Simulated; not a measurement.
CHF2: geometry relaxation

- system: CHF2, multiplicity 2
- method: wB97X-V/def2-SVP, UKS

Figures and captions count atoms from 1; the log counts them from 0 in places.

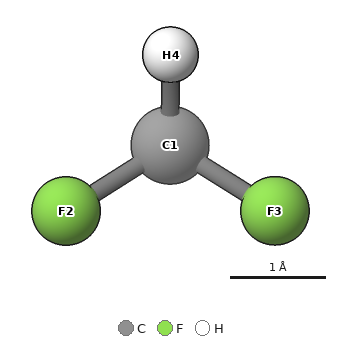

*The input geometry (ball-and-stick view, seen on its broad side; atoms are numbered from 1 in the order of the input).*

## The input
```yaml
crystal:
  periodic: [false, false, false]
  atoms:
    - symbol: C
      position_ang: [0.348800, -0.483100, -0.009500]
    - symbol: F
      position_ang: [0.499900, -0.944400, 1.262800]
    - symbol: F
      position_ang: [-0.245800, -1.466400, -0.738900]
    - symbol: H
      position_ang: [1.359700, -0.346900, -0.420900]
basis:
  gaussian: {orbitals: def2-SVP}
magnetization: {spin_polarized: true, initial_magnetization: 1}
hamiltonian: {xc: {name: wB97X-V}}
relax: {}
```

Launch command:
```bash
dft run job.yaml --threads 1 --pin off --max-ram 3480MiB --events-out events.jsonl --progress --plain --runs-dir runs
```

## The program's output
```
The last accepted step is kept in runs//last_step.txt (removed where the run ends without a failure and the disk answers)
Functional definition: wB97X-V
  name "wB97X-V"
  parameter omega = 0.3/bohr
  parameter cx = 0.167
  parameter cx1 = 0.603
  parameter cx2 = 1.194
  parameter css0 = 0.556
  parameter css1 = -0.257
  parameter cos0 = 1.219
  parameter cos1 = -1.850
  parameter b = 6.0
  parameter c = 0.01
  exchange = spin_sum(e_x_unif_sr(omega)*poly(b97_u_x, 1 - cx, cx1, cx2)) + cx*exact_x_sr(omega) + exact_x_lr(omega)
  correlation = spin_sum(e_c_pw_same_spin*poly(b97_u_same, css0, css1))
      + integral(e_c_pw_opposite_spin*poly(b97_u_opposite, cos0, cos1)) + vv10(b, c)
500 factors; integrals over basis functions are off by at most 3.6e-4 eV
127 factors; integrals over basis functions are off by at most 6.0e-7 eV
mean field evaluation 1: about -6476.1981 eV, gradient 1.9e1 eV
mean field evaluation 2: about -6476.3256 eV, gradient 1.9e1 eV
mean field evaluation 4: about -6477.4406 eV, gradient 4.3e-1 eV
mean field evaluation 8: about -6477.4606 eV, gradient 1.6e-2 eV
mean field evaluation 16: about -6477.4606 eV, gradient 3.9e-5 eV
mean field -6477.46064940 eV, -238.0422882848 hartree, gradient 3.9e-5 eV, S^2 0.751809; 0 other end points of the search recorded, 0 dependent functions left out
the calculation of the forces begins
reference -6477.46064888 eV, -238.0422882660 hartree; 13, 12 occupied and 34, 35 virtual orbitals, 500 factors
relax step   1: F+E_penalty+E_count = -6477.46064940 eV  Δ(F+E_penalty+E_count) = +0.000e0 eV  max|allowed force component| = 3.200e0 eV/Å  Δτ_max = 0.0000 Å  (27 SCF iters, accepted)
these checks for a lower state are left out or cut short: starts, cluster_reference, orbital_swaps, neighbouring_geometries, increment
500 factors; integrals over basis functions are off by at most 3.9e-4 eV
127 factors; integrals over basis functions are off by at most 6.6e-7 eV
mean field -6477.64643230 eV, -238.0491156806 hartree, gradient 2.0e-5 eV, S^2 0.751885; 0 other end points of the search recorded, 0 dependent functions left out
the calculation of the forces begins
reference -6477.64643180 eV, -238.0491156622 hartree; 13, 12 occupied and 34, 35 virtual orbitals, 500 factors
relax step   2: F+E_penalty+E_count = -6477.64643230 eV  Δ(F+E_penalty+E_count) = -1.858e-1 eV  max|allowed force component| = 1.069e0 eV/Å  Δτ_max = 0.0936 Å  (29 SCF iters, accepted)
these checks for a lower state are left out or cut short: starts, cluster_reference, orbital_swaps, neighbouring_geometries, increment
500 factors; integrals over basis functions are off by at most 3.8e-4 eV
127 factors; integrals over basis functions are off by at most 6.5e-7 eV
mean field -6477.67434086 eV, -238.0501413013 hartree, gradient 1.6e-5 eV, S^2 0.751863; 0 other end points of the search recorded, 0 dependent functions left out
the calculation of the forces begins
reference -6477.67434037 eV, -238.0501412832 hartree; 13, 12 occupied and 34, 35 virtual orbitals, 500 factors
relax step   3: F+E_penalty+E_count = -6477.67434086 eV  Δ(F+E_penalty+E_count) = -2.791e-2 eV  max|allowed force component| = 1.381e-1 eV/Å  Δτ_max = 0.0157 Å  (30 SCF iters, accepted)
these checks for a lower state are left out or cut short: starts, cluster_reference, orbital_swaps, neighbouring_geometries, increment
500 factors; integrals over basis functions are off by at most 3.8e-4 eV
127 factors; integrals over basis functions are off by at most 6.4e-7 eV
mean field evaluation 32: about -6477.6748 eV, gradient 2.6e-1 eV
mean field -6477.67512808 eV, -238.0501702312 hartree, gradient 1.7e-5 eV, S^2 0.751852; 0 other end points of the search recorded, 0 dependent functions left out
the calculation of the forces begins
reference -6477.67512759 eV, -238.0501702132 hartree; 13, 12 occupied and 34, 35 virtual orbitals, 500 factors
relax step   4: F+E_penalty+E_count = -6477.67512808 eV  Δ(F+E_penalty+E_count) = -7.872e-4 eV  max|allowed force component| = 2.300e-2 eV/Å  Δτ_max = 0.0046 Å  (25 SCF iters, accepted)
these checks for a lower state are left out or cut short: starts, cluster_reference, orbital_swaps, neighbouring_geometries, increment
500 factors; integrals over basis functions are off by at most 3.8e-4 eV
127 factors; integrals over basis functions are off by at most 6.5e-7 eV
mean field -6477.67514022 eV, -238.0501706771 hartree, gradient 3.0e-5 eV, S^2 0.751853; 0 other end points of the search recorded, 0 dependent functions left out
the calculation of the forces begins
reference -6477.67513973 eV, -238.0501706590 hartree; 13, 12 occupied and 34, 35 virtual orbitals, 500 factors
relax step   5: F+E_penalty+E_count = -6477.67514022 eV  Δ(F+E_penalty+E_count) = -1.213e-5 eV  max|allowed force component| = 2.613e-3 eV/Å  Δτ_max = 0.0005 Å  (20 SCF iters, accepted)
```

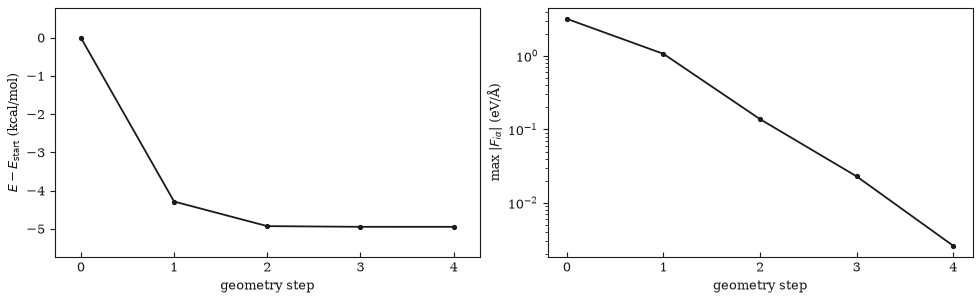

*Progress of the relaxation, step by step (the first geometry is step 0 here and step 1 in the log).*

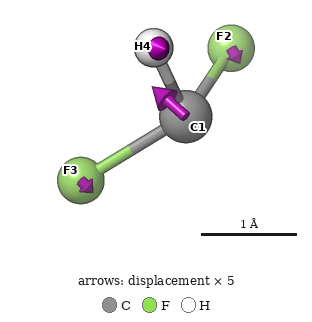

*The starting structure with the displacements as pink arrows, magnified 5 times (ball-and-stick view, seen at an oblique angle). The two geometries are laid on each other by the best rigid fit.*

Over 4 geometry steps the energy falls by 4.95 kcal/mol. The largest force component goes from 3.2 to 0.0026 eV/Å. The largest move after the best rigid fit is that of C1, 0.10 Å. By element the largest moves are C 0.10 Å, H 0.06 Å, F 0.04 Å. Among the contacts that change: C1–F2 1.362 → 1.323 Å. Among the angles that change: F2–C1–H4 106.8° → 114.2°, F2–C1–F3 107.7° → 111.6°. (Atoms are counted from 1 in the order of the input.)

```
500 factors; integrals over basis functions are off by at most 3.8e-4 eV
127 factors; integrals over basis functions are off by at most 6.5e-7 eV
mean field -6477.67514022 eV, -238.0501706771 hartree, gradient 3.0e-5 eV, S^2 0.751853; 1 other end points of the search recorded, 0 dependent functions left out
the calculation of the forces begins
reference -6477.67513973 eV, -238.0501706590 hartree; 13, 12 occupied and 34, 35 virtual orbitals, 500 factors
Total energy: -6477.67513973 eV, -238.0501706590 hartree
Atom 0 at     0.402539    -0.573023    -0.005674 Å, force     0.000903    -0.001178     0.000497 eV/Å
Atom 1 at     0.463660    -0.929927     1.266433 Å, force     0.001076     0.001413     0.001651 eV/Å
Atom 2 at    -0.278221    -1.449362    -0.725355 Å, force    -0.000354     0.000237    -0.002613 eV/Å
Atom 3 at     1.374622    -0.288488    -0.441904 Å, force    -0.001624    -0.000472     0.000465 eV/Å
Dipole moment:     0.220364     0.117485    -0.112727 e Å
```

## Trajectory as extended XYZ (Å, eV, eV/Å), 5 frames, from step=1 to step=5
```
4
Properties=species:S:1:pos:R:3:forces:R:3 step=1 energy=-6477.46065
C     0.3488   -0.4831   -0.0095    0.5519  -3.1997   0.6486
F     0.4999   -0.9444    1.2628   -0.6136   0.9191  -1.0048
F    -0.2458   -1.4664   -0.7389   -0.0060   1.3367   0.6306
H     1.3597   -0.3469   -0.4209    0.0677   0.9439  -0.2745
4
Properties=species:S:1:pos:R:3:forces:R:3 step=2 energy=-6477.64643
C     0.4000   -0.5614   -0.0079   -0.1773  -0.9702   0.3312
F     0.4653   -0.9335    1.2844   -0.0606   0.3107  -1.0685
F    -0.2874   -1.4605   -0.7366    0.5568   0.7390   0.5983
H     1.3847   -0.2854   -0.4465   -0.3188  -0.0795   0.1389
4
Properties=species:S:1:pos:R:3:forces:R:3 step=3 energy=-6477.67434
C     0.4030   -0.5737   -0.0057    0.0439  -0.0521   0.0015
F     0.4623   -0.9306    1.2693    0.0083   0.0315  -0.1381
F    -0.2809   -1.4509   -0.7261    0.0850   0.0838   0.0696
H     1.3782   -0.2855   -0.4440   -0.1373  -0.0632   0.0670
4
Properties=species:S:1:pos:R:3:forces:R:3 step=4 energy=-6477.67513
C     0.4024   -0.5730   -0.0056    0.0230   0.0106  -0.0103
F     0.4635   -0.9301    1.2663    0.0029   0.0008   0.0114
F    -0.2782   -1.4494   -0.7250   -0.0049  -0.0050  -0.0102
H     1.3750   -0.2883   -0.4421   -0.0210  -0.0064   0.0090
4
Properties=species:S:1:pos:R:3:forces:R:3 step=5 energy=-6477.67514
C     0.4025   -0.5730   -0.0057    0.0009  -0.0012   0.0005
F     0.4637   -0.9299    1.2664    0.0011   0.0014   0.0017
F    -0.2782   -1.4494   -0.7254   -0.0004   0.0002  -0.0026
H     1.3746   -0.2885   -0.4419   -0.0016  -0.0005   0.0005
```

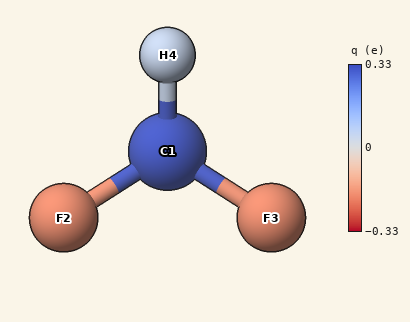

*Mulliken charges, as the colour of each atom (ball-and-stick view, seen on its broad side; atoms are numbered from 1 in the order of the input).*

By element: C +0.31, F −0.18 and H +0.04 e.

## Summary

| quantity | value |
| --- | --- |
| outcome | converged |
| total energy | −238.050171 hartree |
| basis functions | 47 |
| largest force | 0.003 eV/Å |
| ⟨S²⟩ | 0.752 |
| SCF solution under orbital rotations | stable |
| dipole moment | 1.32 D |
| hardware | 1 thread of Arm Neoverse V2, 24 GiB of memory available, shared host |
| wall time | 20 s |
| peak memory | 0.16 GiB |
